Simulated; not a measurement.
# CoAl/LiH/CoAl, plane by plane

A film of LiH between CoAl on both sides, with empty space beyond the electrodes. The atoms were relaxed with PBE.

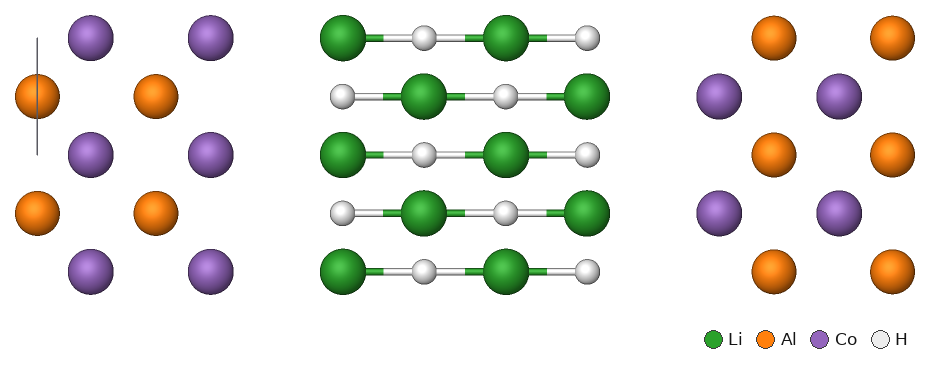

LiH has the rock-salt structure here. Left to right the picture shows four planes of CoAl, four planes that hold Li and H, and four planes of CoAl. From its first to its last plane the LiH film measures 5.93 Å. On both sides the electrode's nearest plane stands 3.20 Å away. To share one net in the plane, the materials are stretched (+) or compressed (−) along the interface: CoAl by −0.5 %.

| plane | atoms | distance to the next (Å) |
| --- | --- | --- |
| 1 | 1 Al | 1.29 |
| 2 | 1 Co | 1.58 |
| 3 | 1 Al | 1.33 |
| 4 | 1 Co | 3.20 |
| 5 | 1 H and 1 Li | 1.97 |
| 6 | 1 H and 1 Li | 1.99 |
| 7 | 1 H and 1 Li | 1.97 |
| 8 | 1 H and 1 Li | 3.20 |
| 9 | 1 Co | 1.33 |
| 10 | 1 Al | 1.58 |
| 11 | 1 Co | 1.29 |
| 12 | 1 Al |  |

Run time: 32 s on 4 threads of Arm Neoverse V2, shared host (relaxation of atoms, PBE, LiAlCoH, 16 atoms, k-mesh 8×8×1, cutoff 420 eV).
